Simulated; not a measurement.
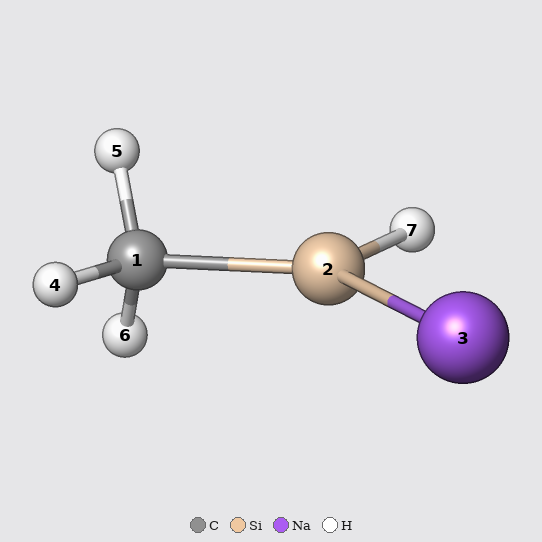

Atoms carry their numbers in the input. The species has charge +1 and is a spin singlet. The geometry was computed by an optimisation with PBE0-D4/def2-TZVP. No frequency run is at hand to confirm it as a minimum.

Estimate the angles Si2–C1–H4, Si2–C1–H5, H4–C1–H5, H5–C1–H6, C1–Si2–Na3, C1–Si2–H7, Na3–Si2–H7.

| angle | degrees |
| --- | --- |
| Si2–C1–H4 | 114.8 |
| Si2–C1–H5 | 108.9 |
| H4–C1–H5 | 109.5 |
| H5–C1–H6 | 105.1 |
| C1–Si2–Na3 | 133.7 |
| C1–Si2–H7 | 101.9 |
| Na3–Si2–H7 | 124.5 |

Timing: the PBE0-D4/def2-TZVP relaxation behind this (7 atoms in its input) took 40 s of wall time on 2 threads of Arm Neoverse V2. The host was shared, and the program was a development build.
